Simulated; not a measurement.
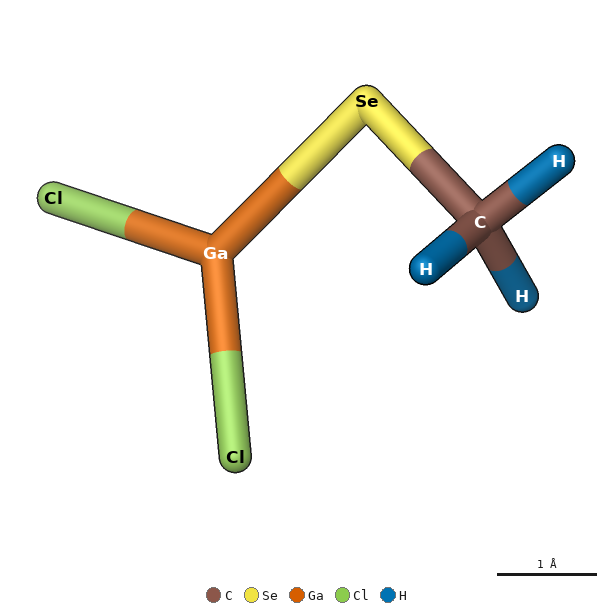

The structure as it stands in the input.

Input:

```yaml
crystal:
  periodic: [false, false, false]
  atoms:
    - {symbol: C, position_ang: [-0.550592, -0.885069, 1.082795]}
    - {symbol: Se, position_ang: [0.703153, 0.623047, 1.129961]}
    - {symbol: Ga, position_ang: [0.720933, 1.097456, -1.111044]}
    - {symbol: Cl, position_ang: [-0.450979, -0.047872, -2.480706]}
    - {symbol: Cl, position_ang: [1.892295, 2.680097, -1.915384]}
    - {symbol: H, position_ang: [-0.153726, -1.688921, 0.469053]}
    - {symbol: H, position_ang: [-0.642804, -1.217484, 2.115363]}
    - {symbol: H, position_ang: [-1.518291, -0.561253, 0.709962]}
basis:
  gaussian: {orbitals: "6-31G*"}
hamiltonian: {xc: {name: PBE}}
md: {timestep: 1 fs, n_steps: 50, ensemble: nvt_nose_hoover, temperature: 500, initial_velocities: maxwell_boltzmann, seed: 350}
```

Command:

```sh
dft run in.yaml --threads 4 --pin off --events-out ev --progress --plain --max-ram 11315MiB
```

What the program printed (its end):

```
mean field -143817.06592718 eV, -5285.1796901154 hartree, gradient 1.4e-5 eV, S^2 0.000000; 1 other end points of the search recorded, 0 dependent functions left out
the calculation of the forces begins
reference -143817.06596857 eV, -5285.1796916363 hartree; 54, 54 occupied and 75, 75 virtual orbitals, 1513 factors
md step    50: t =    50.00 fs  T =   184.6 K  F+E_penalty+E_count = -143817.06592718 eV  E_kin = 0.143158 eV  conserved = -143816.94232837 eV  (48 SCF iters)
Total energy: -143817.06596857 eV, -5285.1796916363 hartree
Atom 0 at    -0.501111    -0.893181     0.839932 Å, force     0.193867    -1.117205     1.514730 eV/Å
Atom 1 at     0.726250     0.615573     1.146622 Å, force    -0.008186     0.531618     0.058149 eV/Å
Atom 2 at     0.665731     1.185249    -1.076316 Å, force    -0.059384    -0.462137    -0.916270 eV/Å
Atom 3 at    -0.519576    -0.194437    -2.472083 Å, force     0.595565     0.896662     0.463041 eV/Å
Atom 4 at     1.992646     2.675575    -1.925399 Å, force    -0.232509    -0.093217    -0.023631 eV/Å
Atom 5 at     0.162147    -1.780776     0.996006 Å, force    -0.524020     0.227804    -0.655169 eV/Å
Atom 6 at    -1.226488    -0.950727     1.696555 Å, force     0.137660     0.389269    -0.804043 eV/Å
Atom 7 at    -0.947982    -0.813049    -0.162771 Å, force    -0.102993    -0.372794     0.363193 eV/Å
Dipole moment:    -0.173078    -0.244083     0.507243 e Å
```

Self-consistency was reached.

The run behind this (8 atoms in its input) took 97 s (wall time) on 4 threads of Arm Neoverse V1. The host was shared, so the time is rough. The program was a development build.
